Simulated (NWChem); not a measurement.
# Single-point calculation of N$_{2}$O

- system: N$_{2}$O, SMILES N#[N+][O-]
- method: CCSD(T)/DGauss-TZVP, RHF (NWChem 7.3.0)

The geometry comes from this level: PBE0-D4/def2-TZVP.

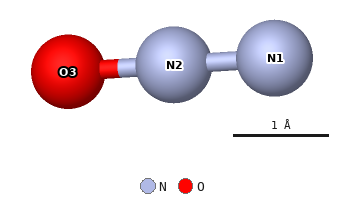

The structure as given in the input (ball-and-stick view, seen at a tilt; atoms are numbered from 1 in the order of the input).

### Summary

```csv
quantity,value
outcome,converged
total energy,−184.264132 hartree
SCF energy,−183.716931 hartree
CCSD energy,−184.236944 hartree
correlation energy,−0.547201 hartree
(T) correction,−0.027188 hartree
basis functions,54
hardware,"1 thread of Intel Xeon (Granite Rapids), 64 GiB of memory available, shared host"
wall time,19 s
peak memory,0.36 GiB
```

### The input
```
start n2o
memory 2200 mb

geometry units au noautosym nocenter noautoz
 N   -0.96697286   1.89218277  -0.31728502
 N   -0.01587370   0.03118048  -0.00529123
 O    0.98284656  -1.92336325   0.32257625
end

basis spherical bse
 N library DGauss-TZVP
 O library DGauss-TZVP
end

scf
 nopen 0
 rhf
 thresh 1e-05
 maxiter 60
 direct
 print low
end

tce
 scf
 ccsd(t)
 freeze core 3
 maxiter 100
end

task tce energy
```

Launch command:
```bash
nwchem n2o.nw > n2o.out
```

### Output
```
Northwest Computational Chemistry Package (NWChem) 7.3.0
             --------------------------------------------------------

           Job information
           ---------------

    nwchem branch   = 7.3.0
    use scalapack   = T
    input           = n2o.nw
    prefix          = n2o.
    data base       = ./n2o.db
    status          = startup
    nproc           =        1

           Memory information
           ------------------

    heap     =     72089598 doubles =      550.0 Mbytes
    stack    =     72089595 doubles =      550.0 Mbytes
    global   =    144179200 doubles =     1100.0 Mbytes (distinct from heap & stack)
    total    =    288358393 doubles =     2200.0 Mbytes
    verify   = yes
    hardfail = no

           Directory information
           ---------------------

  0 permanent = .
  0 scratch   = .

                                NWChem Input Module
                                -------------------

                             Geometry "geometry" -> ""
                             -------------------------

 Output coordinates in a.u. (scale by  1.000000000 to convert to a.u.)

  No.       Tag          Charge          X              Y              Z
 ---- ---------------- ---------- -------------- -------------- --------------
    1 N                    7.0000    -0.96697286     1.89218277    -0.31728502
    2 N                    7.0000    -0.01587370     0.03118048    -0.00529123
    3 O                    8.0000     0.98284656    -1.92336325     0.32257625

      Atomic Mass
      -----------

      N                 14.003070
      O                 15.994910

 Effective nuclear repulsion energy (a.u.)      61.3478616975

            Nuclear Dipole moment (a.u.)
            ----------------------------
        X                 Y               Z
 ---------------- ---------------- ----------------
     0.9828465600    -1.9233632500     0.3225762500

            XYZ format geometry
            -------------------
     3
 geometry
 N                    -0.51170004     1.00130007    -0.16790001
 N                    -0.00840000     0.01650000    -0.00280000
 O                     0.52010004    -1.01780007     0.17070001

 ==============================================================================
                                internuclear distances
 ------------------------------------------------------------------------------
       center one      |      center two      | atomic units |       a.u.
 ------------------------------------------------------------------------------
    2 N                |   1 N                |     2.11312  |     2.11312
    3 O                |   2 N                |     2.21927  |     2.21927
 ------------------------------------------------------------------------------
                         number of included internuclear distances:          2
 ==============================================================================

 ==============================================================================
                                 internuclear angles
 ------------------------------------------------------------------------------
        center 1       |       center 2       |       center 3       |  degrees
 ------------------------------------------------------------------------------
    1 N                |   2 N                |   3 O                |   179.99
 ------------------------------------------------------------------------------
                            number of included internuclear angles:          1
 ==============================================================================

                      Basis "ao basis" -> "" (spherical)
                      -----
  [basis functions not shown]

 Summary of "ao basis" -> "" (spherical)
 ------------------------------------------------------------------------------
       Tag                 Description            Shells   Functions and Types
 ---------------- ------------------------------  ------  ---------------------
 N                        DGauss-TZVP                8       18   4s3p1d
 O                        DGauss-TZVP                8       18   4s3p1d

                                 NWChem SCF Module
                                 -----------------

  ao basis        = "ao basis"
  functions       =    54
  atoms           =     3
  closed shells   =    11
  open shells     =     0
  charge          =   0.00
  wavefunction    = RHF
  input vectors   = atomic
  output vectors  = ./n2o.movecs
  use symmetry    = F
  symmetry adapt  = F

 Forming initial guess at       0.0s

 Starting SCF solution at       0.1s

       Final RHF  results
       ------------------

         Total SCF energy =   -183.716931255931
      One-electron energy =   -371.476522676399
      Two-electron energy =    126.411729723005
 Nuclear repulsion energy =     61.347861697463

        Time for solution =      1.6s

                   NWChem Extensible Many-Electron Theory Module
                   ---------------------------------------------

              ======================================================
                   This portion of the program was automatically
                  generated by a Tensor Contraction Engine (TCE).
                  The development of this portion of the program
                 and TCE was supported by US Department of Energy,
                Office of Science, Office of Basic Energy Science.
                      TCE is a product of Battelle and PNNL.
              ======================================================

            General Information
            -------------------
      Number of processors :     1
         Wavefunction type : Restricted Hartree-Fock
          No. of electrons :    22
           Alpha electrons :    11
            Beta electrons :    11
           No. of orbitals :   108
            Alpha orbitals :    54
             Beta orbitals :    54
        Alpha frozen cores :     3
         Beta frozen cores :     3
     Alpha frozen virtuals :     0
      Beta frozen virtuals :     0
         Spin multiplicity : singlet
    Number of AO functions :    54
       Number of AO shells :    24
        Use of symmetry is : off
      Symmetry adaption is : off
         Schwarz screening : 0.10D-09

          Correlation Information
          -----------------------
          Calculation type : Coupled-cluster singles & doubles w/ perturbation
   Perturbative correction : (T)
            Max iterations :      100
        Residual threshold : 0.10D-06
     T(0) DIIS level shift : 0.00D+00
     L(0) DIIS level shift : 0.00D+00
     T(1) DIIS level shift : 0.00D+00
     L(1) DIIS level shift : 0.00D+00
     T(R) DIIS level shift : 0.00D+00
     T(I) DIIS level shift : 0.00D+00
   CC-T/L Amplitude update :  5-th order DIIS
                I/O scheme : Global Array Library
        L-threshold :  0.10D-06
        EOM-threshold :  0.10D-06
 no EOMCCSD initial starts read in
 TCE RESTART OPTIONS
 READ_INT:   F
 WRITE_INT:  F
 READ_TA:    F
 WRITE_TA:   F
 READ_XA:    F
 WRITE_XA:   F
 READ_IN3:   F
 WRITE_IN3:  F
 SLICE:      F
 D4D5:       F
 quantumc:   F
 qrotation:  F
 pwtce:      F
 qducc:      F
 nacto:                         0
 nrotv:                         0
 nrot:                          0

            Memory Information
            ------------------
          Available GA space size is     144176284 doubles
          Available MA space size is     144177028 doubles

 Maximum block size        24 doubles

 tile_dim =     22

 Block   Spin    Irrep     Size     Offset   Alpha
 -------------------------------------------------
   1    alpha     a      8 doubles       0       1
   2    beta      a      8 doubles       8       1
   3    alpha     a     21 doubles      16       3
   4    alpha     a     22 doubles      37       4
   5    beta      a     21 doubles      59       3
   6    beta      a     22 doubles      80       4

 Global array virtual files algorithm will be used

 Parallel file system coherency ......... OK

 Fock matrix recomputed
 1-e file size   =             2601
 1-e file name   = ./n2o.f1

 tce_ao2e: fast2e=1
 half-transformed integrals in memory

 2-e (intermediate) file size =        18052956
 2-e (intermediate) file name = ./n2o.v2i

 tce_mo2e: fast2e=1
 2-e integrals stored in memory

 2-e file size   =          9987226
 2-e file name   = ./n2o.v2
 T1-number-of-tasks                    2

 t1 file size   =              344
 t1 file name   = ./n2o.t1
 t1 file handle =       -999
 T2-number-of-boxes                    7

 t2 file size   =           207104
 t2 file name   = ./n2o.t2
 t2 file handle =       -996
CCSD iterations
 ---------------------------------------------------------
 Iter          Residuum       Correlation     Cpu    Wall
 ---------------------------------------------------------
NEW TASK SCHEDULING
CCSD_T1_NTS --- OK
CCSD_T2_NTS --- OK
    1   0.2100810877317  -0.5358814894386     0.2     0.2
    2   0.0615793557268  -0.5009539270935     0.2     0.2
    3   0.0233802109950  -0.5212527353629     0.2     0.2
    4   0.0136775123191  -0.5170917302349     0.2     0.2
    5   0.0068895785360  -0.5203591621421     0.2     0.2
 MICROCYCLE DIIS UPDATE:                    5                    5
    6   0.0023217313376  -0.5200304690787     0.2     0.2
    7   0.0010244122368  -0.5199599164152     0.2     0.2
    8   0.0005194560467  -0.5199847258425     0.2     0.2
    9   0.0003249380221  -0.5199796373144     0.2     0.2
   10   0.0001651891368  -0.5200076266696     0.2     0.2
 MICROCYCLE DIIS UPDATE:                   10                    5
   11   0.0000338353415  -0.5200141071463     0.2     0.2
   12   0.0000133885013  -0.5200104880112     0.2     0.2
   13   0.0000047429847  -0.5200129597149     0.2     0.2
   14   0.0000038364667  -0.5200124210459     0.2     0.2
   15   0.0000013809668  -0.5200129699137     0.2     0.2
 MICROCYCLE DIIS UPDATE:                   15                    5
   16   0.0000006396859  -0.5200129536754     0.2     0.2
   17   0.0000004045718  -0.5200129119480     0.2     0.2
   18   0.0000001443829  -0.5200129285855     0.2     0.2
   19   0.0000001482892  -0.5200129158175     0.2     0.2
   20   0.0000000523473  -0.5200129285095     0.2     0.2
 -----------------------------------------------------------------
 Iterations converged
 CCSD correlation energy / hartree =        -0.520012928509488
 CCSD total energy / hartree       =      -184.236944184440574

 Singles contributions

 Doubles contributions
 CCSD(T)
 Using plain CCSD(T) code
             total no. of tasks           10
 total no. of tasks / no. procs           10
                         wl_min      4741632          13.0
                         wl_max      5451776          13.3
        thresh for no. of tasks           10

 CCSD[T]  correction energy / hartree =        -0.029792125588820
 CCSD[T] correlation energy / hartree =        -0.549805054098307
 CCSD[T] total energy / hartree       =      -184.266736310029387
 CCSD(T)  correction energy / hartree =        -0.027187738824556
 CCSD(T) correlation energy / hartree =        -0.547200667334044
 CCSD(T) total energy / hartree       =      -184.264131923265126

 Task  times  cpu:       18.5s     wall:       18.5s
 Total times  cpu:       18.5s     wall:       18.5s
```
